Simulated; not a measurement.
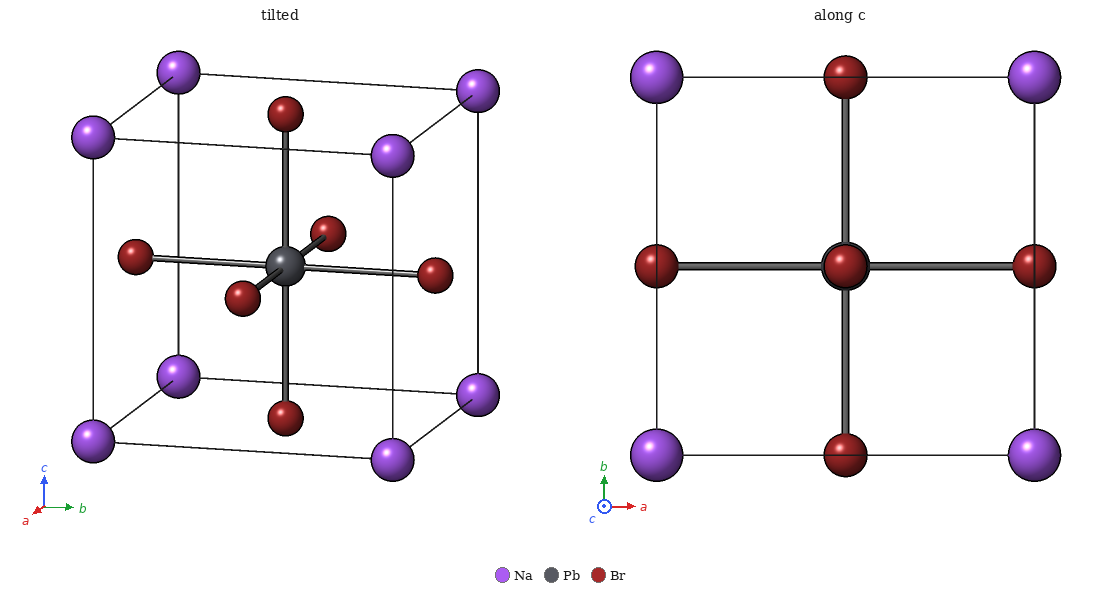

A ball-and-stick picture of a crystal structure, seen slightly off an axis and along the c axis. The parallelepiped is the conventional unit cell.

NaPbBr₃, cubic perovskite, space group Pm-3m (No. 221), a = 5.999 Å, b = 5.999 Å, c = 5.999 Å, α = 90.00°, β = 90.00°, γ = 90.00°. It goes back to a structure type filled with these elements by a generator (whether the compound takes this form wasn't checked). The cell was then strained or its atoms displaced on purpose. It was the input of a calculation with the program.

This one geometry was computed with an electronic-structure code (DFT, plane waves, PAW) at three levels of theory: HSE06, PBE and r2SCAN. It was relaxed with r2SCAN and then strained.

Question: How does the band gap change with the level of theory?

Answer: PBE: a gap of 1.81 eV, direct; r2SCAN: a gap of 2.19 eV, direct; HSE06: a gap of 2.43 eV, direct.

Question: Collect the results in a table.

Answer:
| level | cutoff (eV) | k-mesh of the run's cell | gap (eV) | pressure (GPa) |
| --- | --- | --- | --- | --- |
| HSE06 | 420 | 4×4×4 | 2.43 | -0.7 |
| PBE | 420 | 4×4×4 | 1.81 | -0.4 |
| r2SCAN | 500 | 4×4×4 | 2.19 | -0.8 |

Gaps are taken on the k-mesh, the band path or extra points of each run.

Wall time of the runs with 5 atoms in the input: PBE single point, 3 s; r2SCAN single point, 5.9 s; HSE06 single point, 2.1 min. They ran on 4 threads of Arm Neoverse N1. Each time covers all that its run computed. The hosts were shared, so the times are rough. The program was a development build.
